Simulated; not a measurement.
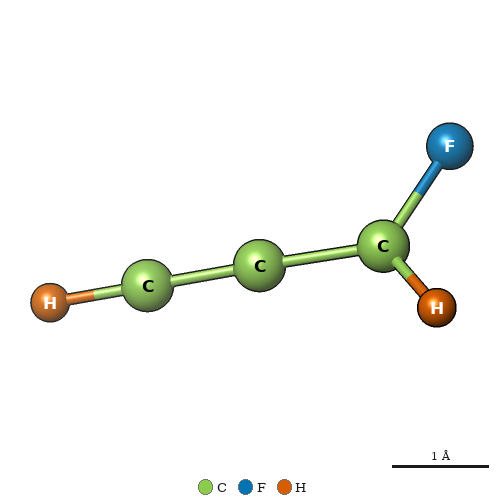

Source: calculation with the program.

Rendered structure (ball-and-stick style). Every bond is drawn as one stick, whatever its order.

State: neutral, doublet.

What is the molecular formula?

C₃H₂F, 6 atoms: 3 carbon, 2 hydrogen and 1 fluorine.

Count the bonded pairs by element.

2 C–C, 2 C–H, 1 C–F. Sticks follow a distance rule.

Which point group does it belong to?

Cs.

Timing: the run behind this (6 atoms in its input) took 8.5 s of wall time on 2 threads of Arm Neoverse V1. The host was shared with other jobs. The program was a development build.
